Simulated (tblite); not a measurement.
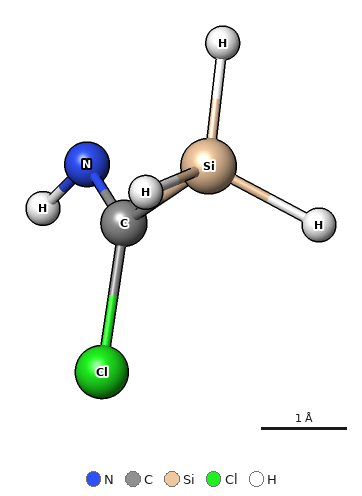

*The structure as given in the input (ball-and-stick view, seen at a tilt).*

Bond lengths as drawn: C–Cl 1.79 Å, C–N 1.25 Å, C–Si 1.89 Å, H–N 1.02 Å and H–Si 1.48 Å.

**CH₄ClNSi: molecular dynamics**

The run: molecular dynamics of CH₄ClNSi, SMILES N=C([SiH3])Cl. Method and program: IPEA1-xTB, R-SCC (tblite 0.8.0).

The geometry comes from this level: PBE0-D4/def2-TZVP.

## Input (run.py)
```python
import json
import numpy as np
from ase import Atom, Atoms
from tblite.ase import TBLite
from ase.units import Debye
from ase import units
from ase.md.velocitydistribution import MaxwellBoltzmannDistribution, Stationary, ZeroRotation
from ase.md.verlet import VelocityVerlet

system = Atoms([
    Atom("N", (-0.134000, 1.454700, -0.961900)),
    Atom("C", (-0.418500, 0.335400, -0.490000)),
    Atom("Si", (0.653400, -0.598300, 0.760300)),
    Atom("Cl", (-1.899100, -0.560600, -0.931300)),
    Atom("H", (-0.820600, 1.817500, -1.623900)),
    Atom("H", (1.022600, -1.900500, 0.155700)),
    Atom("H", (-0.163500, -0.822600, 1.976900)),
    Atom("H", (1.851900, 0.217300, 1.058400)),
])
start = system.get_positions()

system.calc = TBLite(method="IPEA1-xTB", multiplicity=1, verbosity=0)
MaxwellBoltzmannDistribution(system, temperature_K=600, rng=np.random.default_rng(286))
Stationary(system)
ZeroRotation(system)
dyn = VelocityVerlet(system, timestep=0.5 * units.fs, trajectory="md.traj", logfile="-", loginterval=6)
dyn.run(120)
print(f"E: {system.get_potential_energy():.6f} eV")
print(f"Dipole: {np.linalg.norm(system.get_dipole_moment()) / Debye:.4f} D")
for a, q in zip(system, system.get_charges()):
    print(f"{a.symbol}{a.index + 1} {q:+.4f}")
print("Final positions (angstrom):")
for a in system:
    print(f"{a.symbol:<2} {a.x:12.6f} {a.y:12.6f} {a.z:12.6f}")
json.dump(dict(energy=system.get_potential_energy(), forces=system.get_forces().tolist(), dipole=system.get_dipole_moment().tolist(), charges=system.get_charges().tolist(),
               symbols=system.get_chemical_symbols(), start=start.tolist(), final=system.positions.tolist()), open("results.json", "w"))
```

Run as:
```bash
python run.py
```

## Output
```
Time[ps]      Etot[eV]     Epot[eV]     Ekin[eV]    T[K]
0.0000        -399.4691    -399.9906       0.5215   504.3
0.0030        -399.4676    -399.8350       0.3674   355.3
0.0060        -399.4698    -399.9214       0.4516   436.7
0.0090        -399.4674    -399.7223       0.2549   246.5
0.0120        -399.4687    -399.7776       0.3089   298.8
0.0150        -399.4681    -399.7716       0.3036   293.6
0.0180        -399.4690    -399.9380       0.4689   453.5
0.0210        -399.4683    -399.8797       0.4115   397.9
0.0240        -399.4686    -399.7824       0.3138   303.4
0.0270        -399.4685    -399.7300       0.2615   252.9
0.0300        -399.4676    -399.7156       0.2480   239.8
0.0330        -399.4691    -399.8610       0.3918   378.9
0.0360        -399.4689    -399.8618       0.3929   380.0
0.0390        -399.4686    -399.8285       0.3599   348.1
0.0420        -399.4675    -399.6834       0.2159   208.8
0.0450        -399.4699    -399.8632       0.3933   380.4
0.0480        -399.4680    -399.8041       0.3361   325.0
0.0510        -399.4682    -399.8651       0.3969   383.8
0.0540        -399.4688    -399.9221       0.4533   438.3
0.0570        -399.4688    -399.9495       0.4808   464.9
0.0600        -399.4677    -399.8889       0.4212   407.3
E: -399.888938 eV
Dipole: 1.1957 D
N1 -0.2722
C2 +0.1119
Si3 +0.1736
Cl4 -0.0824
H5 +0.1916
H6 -0.0420
H7 -0.0420
H8 -0.0386
Final positions (angstrom):
N     -0.050701     1.244057    -0.844420
C     -0.594054     0.145693    -0.394087
Si     0.771230    -0.488458     0.770992
Cl    -1.985396    -0.511645    -1.021161
H     -0.528149     1.880936    -1.460013
H      1.158159    -1.710552     0.190045
H      0.114764    -0.780130     2.062433
H      1.831895     0.326872     0.861691
```

## Trajectory as extended XYZ (Å, eV, eV/Å), 21 frames, from step=0 to step=120
```
8
Properties=species:S:1:pos:R:3:forces:R:3 step=0 time_fs=0.0 energy=-399.99063 temperature=504.3
N    -0.1340    1.4547   -0.9619   -0.9127  -0.6938  -0.1890
C    -0.4185    0.3354   -0.4900    0.7472  -0.6211   0.8525
Si    0.6534   -0.5983    0.7603    0.0321  -0.2684   0.1813
Cl   -1.8991   -0.5606   -0.9313    0.5942   0.4772   0.1088
H    -0.8206    1.8175   -1.6239    0.1296   0.5931  -0.2638
H     1.0226   -1.9005    0.1557   -0.2741   0.9490   0.4491
H    -0.1635   -0.8226    1.9769    0.5994   0.1551  -0.8922
H     1.8519    0.2173    1.0584   -0.9157  -0.5912  -0.2466
8
Properties=species:S:1:pos:R:3:forces:R:3 step=6 time_fs=3.0 energy=-399.83495 temperature=355.3
N    -0.1330    1.4433   -0.9516   -1.7290  -1.4573  -0.8960
C    -0.4076    0.3170   -0.4491   -0.1544   1.2349  -0.7144
Si    0.6533   -0.5887    0.7533    2.4371   0.3871  -0.8814
Cl   -1.9052   -0.5585   -0.9391    0.9411   0.4384   0.2747
H    -0.8018    1.7501   -1.7056    0.9908   0.1547   1.0257
H     0.9519   -1.8794    0.1235    0.0185   0.7041   0.3369
H    -0.0840   -0.7832    1.8948   -0.8880  -0.2945   1.4643
H     1.8944    0.2612    1.0926   -1.6160  -1.1673  -0.6099
8
Properties=species:S:1:pos:R:3:forces:R:3 step=12 time_fs=6.0 energy=-399.92137 temperature=436.7
N    -0.1410    1.4229   -0.9454    0.2043  -2.0261   0.7638
C    -0.3979    0.3068   -0.4131   -1.3190   2.0174  -1.7539
Si    0.6598   -0.5781    0.7443    0.9589   0.2463   0.6331
Cl   -1.9090   -0.5553   -0.9462    1.0072   0.2770   0.3687
H    -0.7171    1.7041   -1.7215   -0.5277   0.7171  -0.4451
H     0.8836   -1.8076    0.1159    0.3936  -0.8041  -0.3466
H    -0.0670   -0.7653    1.9167   -0.6468  -0.2788   1.0534
H     1.8126    0.2152    1.0789   -0.0706  -0.1486  -0.2735
8
Properties=species:S:1:pos:R:3:forces:R:3 step=18 time_fs=9.0 energy=-399.72225 temperature=246.5
N    -0.1488    1.3915   -0.9362    0.7387   0.1143  -0.4794
C    -0.3977    0.3100   -0.3891   -2.3208   0.8708  -1.5566
Si    0.6685   -0.5675    0.7372   -2.4789  -2.1264   2.3051
Cl   -1.9104   -0.5515   -0.9524    0.7981   0.0328   0.3812
H    -0.6614    1.7115   -1.7569   -0.2880   0.2853   0.2169
H     0.8456   -1.7934    0.0843    0.3426  -0.8144  -0.2573
H    -0.0995   -0.7700    2.0184    0.6282   0.0057  -1.1134
H     1.7391    0.1662    1.0469    2.5803   1.6320   0.5034
8
Properties=species:S:1:pos:R:3:forces:R:3 step=24 time_fs=12.0 energy=-399.77761 temperature=298.8
N    -0.1520    1.3612   -0.9303    1.0315   3.0402  -2.3941
C    -0.4138    0.3189   -0.3756   -2.5598  -1.2737  -0.4391
Si    0.6716   -0.5624    0.7369    0.0406  -1.7067   2.4222
Cl   -1.9098   -0.5476   -0.9577    0.4425  -0.1761   0.3453
H    -0.6315    1.7426   -1.7738    0.1499  -0.3328   1.1291
H     0.8367   -1.8384    0.0358    0.1880   0.6093   0.5113
H    -0.0856   -0.7757    2.0384    0.8296   0.0590  -1.3404
H     1.8355    0.2221    1.0431   -0.1223  -0.2192  -0.2343
8
Properties=species:S:1:pos:R:3:forces:R:3 step=30 time_fs=15.0 energy=-399.77162 temperature=293.6
N    -0.1482    1.3476   -0.9366    2.1262   2.0763  -0.1092
C    -0.4478    0.3198   -0.3659   -1.8158  -1.4689  -0.1827
Si    0.6745   -0.5625    0.7435    2.1541  -0.3519   0.4038
Cl   -1.9082   -0.5441   -0.9621    0.1388  -0.2024   0.2963
H    -0.6019    1.7578   -1.7197   -0.9780   0.5323  -1.0011
H     0.8452   -1.8407    0.0257    0.2034   0.7974   0.5526
H    -0.0088   -0.7787    1.9581   -0.1773  -0.2161   0.5976
H     1.9363    0.2702    1.0240   -1.6514  -1.1667  -0.5573
8
Properties=species:S:1:pos:R:3:forces:R:3 step=36 time_fs=18.0 energy=-399.93795 temperature=453.5
N    -0.1331    1.3469   -0.9454    0.4244   0.8138  -0.0061
C    -0.4946    0.3112   -0.3583   -0.4599   0.1132  -0.9684
Si    0.6835   -0.5636    0.7514    1.6278   0.9232  -1.1702
Cl   -1.9062   -0.5410   -0.9658   -0.0703  -0.0785   0.2510
H    -0.6368    1.8010   -1.7177   -0.0170  -0.4201   0.2875
H     0.8720   -1.7845    0.0576    0.3084  -0.3971  -0.1646
H     0.0518   -0.8009    1.9307   -0.9504  -0.4401   2.0556
H     1.9103    0.2283    0.9609   -0.8630  -0.5144  -0.2849
8
Properties=species:S:1:pos:R:3:forces:R:3 step=42 time_fs=21.0 energy=-399.87972 temperature=397.9
N    -0.1151    1.3510   -0.9536   -1.2069  -0.7436   0.6773
C    -0.5444    0.3032   -0.3572    1.3348   1.3226  -1.1953
Si    0.6962   -0.5627    0.7567   -2.9594  -0.4712   0.5704
Cl   -1.9044   -0.5382   -0.9689   -0.4266   0.0019   0.0810
H    -0.6779    1.8152   -1.7028    0.6120  -0.7649   0.6603
H     0.9238   -1.7592    0.0780    0.2046  -1.0281  -0.4592
H     0.0495   -0.8537    2.0434    0.3731   0.1461  -0.5980
H     1.8284    0.1543    0.8759    2.0682   1.5373   0.2635
8
Properties=species:S:1:pos:R:3:forces:R:3 step=48 time_fs=24.0 energy=-399.78242 temperature=303.4
N    -0.1033    1.3503   -0.9568   -0.8041  -2.3777   2.5662
C    -0.5847    0.3039   -0.3641    2.9932   1.2759  -0.4196
Si    0.7016   -0.5628    0.7632   -1.8986  -0.6471   0.4553
Cl   -1.9037   -0.5354   -0.9719   -0.9252  -0.0597  -0.2041
H    -0.6817    1.7775   -1.6508   -0.4742   0.5037  -1.2369
H     0.9910   -1.8062    0.0675   -0.1796   0.2825   0.2775
H     0.0716   -0.8964    2.1193    0.8429   0.4553  -1.6276
H     1.8832    0.1853    0.8074    0.4456   0.5670   0.1893
8
Properties=species:S:1:pos:R:3:forces:R:3 step=54 time_fs=27.0 energy=-399.73002 temperature=252.9
N    -0.0978    1.3370   -0.9467   -1.8383  -0.6098   0.4714
C    -0.6041    0.3132   -0.3739    3.3985   0.0412   0.7530
Si    0.7013   -0.5646    0.7708    0.7244   0.5948  -1.2094
Cl   -1.9053   -0.5327   -0.9753   -1.2262  -0.1573  -0.3870
H    -0.7027    1.7638   -1.6739    0.7483  -0.1544   0.0658
H     1.0445   -1.8350    0.0764   -0.3515   0.9061   0.4968
H     0.1590   -0.9035    2.0704    0.2504   0.2430  -0.3782
H     1.9796    0.2663    0.7567   -1.7055  -0.8636   0.1877
8
Properties=species:S:1:pos:R:3:forces:R:3 step=60 time_fs=30.0 energy=-399.71562 temperature=239.8
N    -0.1023    1.3198   -0.9331   -0.9398   1.4120  -1.0376
C    -0.5998    0.3223   -0.3782    2.3565  -1.9327   1.9064
Si    0.7028   -0.5645    0.7743    1.3217   1.9350  -3.3883
Cl   -1.9097   -0.5304   -0.9797   -1.1806  -0.1879  -0.4005
H    -0.6711    1.7436   -1.7020    0.8358  -0.2351   0.4284
H     1.0701   -1.7963    0.1223   -0.1717   0.0802  -0.0899
H     0.2624   -0.8940    2.0047   -0.8636  -0.3920   2.3620
H     1.9462    0.2839    0.7223   -1.3582  -0.6796   0.2195
8
Properties=species:S:1:pos:R:3:forces:R:3 step=66 time_fs=33.0 energy=-399.86098 temperature=378.9
N    -0.1119    1.3103   -0.9243    1.2571   1.4362   0.0560
C    -0.5787    0.3181   -0.3693    0.8814  -2.7772   2.0487
Si    0.7072   -0.5591    0.7691   -1.8183   0.6389  -0.3389
Cl   -1.9170   -0.5285   -0.9850   -0.8655  -0.1748  -0.2833
H    -0.5804    1.7120   -1.7108   -0.5515   0.6289  -1.1013
H     1.0817   -1.7544    0.1600    0.0604  -1.0721  -0.6618
H     0.3084   -0.9066    2.0952   -0.2015   0.1673   0.1141
H     1.8124    0.2551    0.7063    1.2378   1.1529   0.1665
8
Properties=species:S:1:pos:R:3:forces:R:3 step=72 time_fs=36.0 energy=-399.86179 temperature=380.0
N    -0.1155    1.3097   -0.9168    0.6942   0.9612  -0.7270
C    -0.5510    0.2954   -0.3469   -0.2124  -1.0778   0.2384
Si    0.7070   -0.5520    0.7622   -1.5112  -0.9576   1.4272
Cl   -1.9264   -0.5271   -0.9910   -0.3325  -0.1277  -0.0130
H    -0.5181    1.7161   -1.7806   -0.0596  -0.3700   0.7659
H     1.0942   -1.7866    0.1501   -0.1945  -0.0945  -0.1231
H     0.3333   -0.9078    2.2044    0.2487   0.5453  -1.7575
H     1.7682    0.3135    0.7050    1.3673   1.1210   0.1892
8
Properties=species:S:1:pos:R:3:forces:R:3 step=78 time_fs=39.0 energy=-399.82852 temperature=348.1
N    -0.1144    1.3140   -0.9124    0.5166  -1.1173   0.5369
C    -0.5246    0.2654   -0.3230   -0.9807   1.4209  -2.0104
Si    0.7028   -0.5471    0.7593    1.8261  -0.0338   1.0636
Cl   -1.9365   -0.5260   -0.9970    0.2031  -0.0545   0.2664
H    -0.4692    1.6978   -1.8018   -0.3636  -0.3865   0.8201
H     1.0913   -1.8279    0.1282   -0.3182   0.9181   0.3327
H     0.3754   -0.8660    2.1786    0.0672   0.3421  -1.2039
H     1.8247    0.4523    0.7198   -0.9504  -1.0888   0.1945
8
Properties=species:S:1:pos:R:3:forces:R:3 step=84 time_fs=42.0 energy=-399.68342 temperature=208.8
N    -0.1096    1.3116   -0.9040    1.0123  -2.5970   2.4812
C    -0.5053    0.2447   -0.3128   -1.6941   2.4274  -2.9489
Si    0.7038   -0.5422    0.7592    3.0379   1.0527  -1.0558
Cl   -1.9463   -0.5250   -1.0023    0.5380   0.0183   0.4126
H    -0.4562    1.6545   -1.7706   -1.0532   0.4395  -0.8760
H     1.0639   -1.8009    0.1299   -0.0464   0.4581   0.0770
H     0.4190   -0.7986    2.0690   -0.6757  -0.3634   1.8743
H     1.8154    0.5114    0.7502   -1.1188  -1.4356   0.0356
8
Properties=species:S:1:pos:R:3:forces:R:3 step=90 time_fs=45.0 energy=-399.86321 temperature=380.4
N    -0.0996    1.2953   -0.8835    0.1910  -0.5458  -0.6209
C    -0.4981    0.2402   -0.3227   -2.2256   1.0364  -1.9333
Si    0.7133   -0.5345    0.7568    1.0323   0.7051   0.2502
Cl   -1.9547   -0.5240   -1.0067    0.6180   0.0881   0.3992
H    -0.5166    1.6342   -1.7767    0.0827  -0.1762   1.1655
H     1.0335   -1.7417    0.1357    0.3399  -0.8576  -0.4600
H     0.4106   -0.7566    2.0912   -0.6149  -0.3565   1.2482
H     1.7224    0.4598    0.7841    0.5766   0.1065  -0.0488
8
Properties=species:S:1:pos:R:3:forces:R:3 step=96 time_fs=48.0 energy=-399.80406 temperature=325.0
N    -0.0876    1.2754   -0.8655    0.4764   1.3988  -1.5315
C    -0.5067    0.2422   -0.3458   -2.1283  -1.7430   0.3031
Si    0.7257   -0.5252    0.7552   -1.4949  -1.3149   2.1573
Cl   -1.9617   -0.5228   -1.0102    0.4690   0.1859   0.2572
H    -0.5785    1.6091   -1.7077    0.2461   0.3796   0.3881
H     1.0283   -1.7425    0.1093    0.2390  -0.4939  -0.0784
H     0.3534   -0.7438    2.2089    0.1065  -0.0206  -1.5376
H     1.6827    0.4221    0.8155    2.0862   1.6080   0.0419
8
Properties=species:S:1:pos:R:3:forces:R:3 step=102 time_fs=51.0 energy=-399.86505 temperature=383.8
N    -0.0726    1.2630   -0.8558    0.6327   1.3524  -0.6170
C    -0.5301    0.2328   -0.3675   -0.9971  -2.7591   1.4783
Si    0.7348   -0.5188    0.7596    0.2294  -0.0307   1.4055
Cl   -1.9676   -0.5210   -1.0130    0.2170   0.3002   0.1029
H    -0.6265    1.6197   -1.6133   -0.1538   1.1026  -1.0233
H     1.0433   -1.7805    0.0781    0.0398   0.6539   0.5912
H     0.3021   -0.7347    2.2122    0.3638   0.0339  -1.7963
H     1.7864    0.4877    0.8478   -0.3318  -0.6532  -0.1414
8
Properties=species:S:1:pos:R:3:forces:R:3 step=108 time_fs=54.0 energy=-399.92207 temperature=438.3
N    -0.0554    1.2588   -0.8509   -1.7850   0.4254  -0.9703
C    -0.5602    0.2052   -0.3796    0.7904  -0.8731   0.7468
Si    0.7444   -0.5127    0.7679    1.2917   1.2509  -1.1058
Cl   -1.9729   -0.5186   -1.0155   -0.0933   0.3325  -0.0172
H    -0.6690    1.7079   -1.5787    1.2530  -0.0823   0.5653
H     1.0637   -1.7713    0.0921    0.1202   0.5866   0.5040
H     0.2763   -0.7249    2.0787   -0.2433  -0.2368   0.5316
H     1.8750    0.5112    0.8687   -1.3337  -1.4033  -0.2544
8
Properties=species:S:1:pos:R:3:forces:R:3 step=114 time_fs=57.0 energy=-399.94952 temperature=464.9
N    -0.0478    1.2565   -0.8508   -1.8180  -1.6909   1.0136
C    -0.5848    0.1714   -0.3864    2.2227   1.2403  -0.1666
Si    0.7576   -0.5027    0.7728    0.4695   1.7196  -2.6047
Cl   -1.9785   -0.5154   -1.0181   -0.5293   0.2238  -0.1814
H    -0.6213    1.7983   -1.5145    0.5689  -0.1593  -0.0786
H     1.0960   -1.7200    0.1452    0.3806  -0.5696  -0.1508
H     0.2257   -0.7365    1.9935   -0.9326  -0.4685   2.2895
H     1.8619    0.4263    0.8693   -0.3618  -0.2953  -0.1211
8
Properties=species:S:1:pos:R:3:forces:R:3 step=120 time_fs=60.0 energy=-399.88894 temperature=407.3
N    -0.0507    1.2441   -0.8444   -0.6357  -2.6368   2.3779
C    -0.5940    0.1457   -0.3941    2.5199   1.9079  -0.4834
Si    0.7712   -0.4885    0.7710   -3.3331  -0.7026  -0.1225
Cl   -1.9854   -0.5116   -1.0212   -0.8822   0.0614  -0.3052
H    -0.5282    1.8809   -1.4600   -0.3913   0.1166  -0.8126
H     1.1582   -1.7106    0.1900    0.2473  -0.7523  -0.1885
H     0.1148   -0.7801    2.0624    0.5139   0.1986  -0.7030
H     1.8319    0.3269    0.8617    1.9614   1.8072   0.2373
```

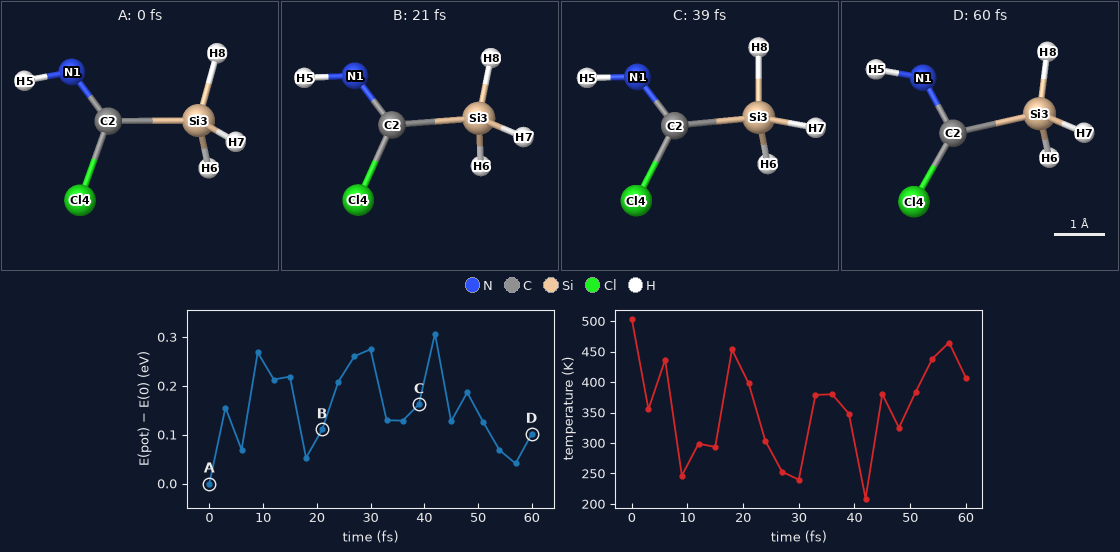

*Frames of the molecular dynamics (ball-and-stick, seen at a tilt) above the curves, on which the letters mark them.*

The trajectory kept here has 21 frames over 60 fs. The temperature starts at 504 K, ranges from 209 to 504 K and averages 360 K over the second half. The potential energy ends 0.102 eV above its first value. After an unweighted best fit of the last frame on the first, the root-mean-square displacement is 0.23 Å.

## Key numbers

| quantity | value |
| --- | --- |
| outcome | finished |
| mean temperature over the second half | 360 K |
| trajectory | 21 frames kept, 60 fs |
| potential energy (last step) | −14.695647 hartree |
| largest force (last step) | 3.607 eV/Å |
| dipole moment (last step) | 1.20 D |
| hardware | 1 thread of Intel Xeon @ 2.50GHz (Skylake/Cascade Lake), 189 GiB of memory available, shared host |
| wall time | 3 s |
| peak memory | 0.11 GiB |

Settings chosen away from the usual ones: time_step. So short a trajectory is not equilibrated.
